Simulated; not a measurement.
# Mo/MgO/NbN, plane by plane

A film of MgO between Mo and NbN, with empty space beyond the electrodes. The atoms were relaxed with PBE.

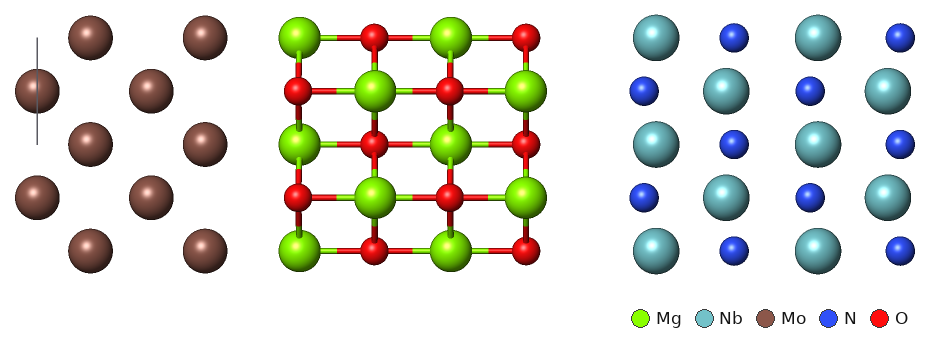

MgO has the rock-salt structure here. Left to right the picture shows four planes of Mo, four planes that hold Mg and O, and four planes of NbN. From its first to its last plane the MgO film measures 6.40 Å. Next to it the electrodes' nearest planes stand 2.64 Å away on the left and 3.50 Å on the right. To share one net in the plane, the materials are stretched (+) or compressed (−) along the interface: Mo by −4.6 % and NbN by −3.9 %.

| plane | atoms | distance to the next (Å) |
| --- | --- | --- |
| 1 | 1 Mo | 1.50 |
| 2 | 1 Mo | 1.71 |
| 3 | 1 Mo | 1.52 |
| 4 | 1 Mo | 2.64 |
| 5 | 1 O and 1 Mg | 2.14 |
| 6 | 1 O and 1 Mg | 2.13 |
| 7 | 1 O and 1 Mg | 2.13 |
| 8 | 1 O and 1 Mg | 3.50 |
| 9 | 1 N and 1 Nb | 2.26 |
| 10 | 1 N and 1 Nb | 2.37 |
| 11 | 1 N and 1 Nb | 2.26 |
| 12 | 1 N and 1 Nb |  |

Measured cost: 3.6 min on 4 threads of Arm Neoverse V1, shared host (relaxation of atoms, PBE, MgNbMoNO, 20 atoms, k-mesh 8×8×1, cutoff 420 eV).
